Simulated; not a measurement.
# Bridging oxygens in 80SiO₂–10CaO–10Al₂O₃ (mol %) glass

An 80SiO₂–10CaO–10Al₂O₃ (mol %) glass at 2.45 g/cm³. 62 atoms were held at 4000 K as a melt, then quenched to 300 K at 60 K/ps, with the pair potential of Pedone and co-workers (2006). After that cell and atoms were relaxed with PBE.

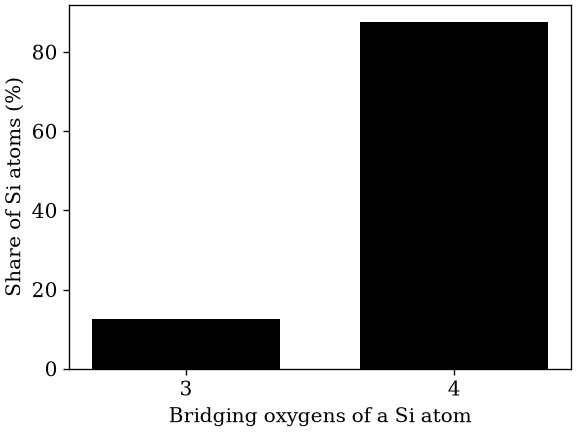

All 16 Si atoms have four oxygen neighbours. Bonds to Ca aren't counted here. An oxygen bridges where it is bound to two or more Si or Al atoms: 38 of the 40 oxygens do, 2 hang on one such atom. On average a Si atom has 3.88 bridging oxygens. Neighbouring units (each a Si or Al atom with its oxygens) share one corner each, never an edge.

Values given without a source come from calculations.

The run (cell relaxation, PBE, CaAl2Si8O20, 62 atoms, k-mesh 1×1×1, cutoff 420 eV) took 64 s on 8 threads of Intel Xeon at 2.70GHz, shared host.
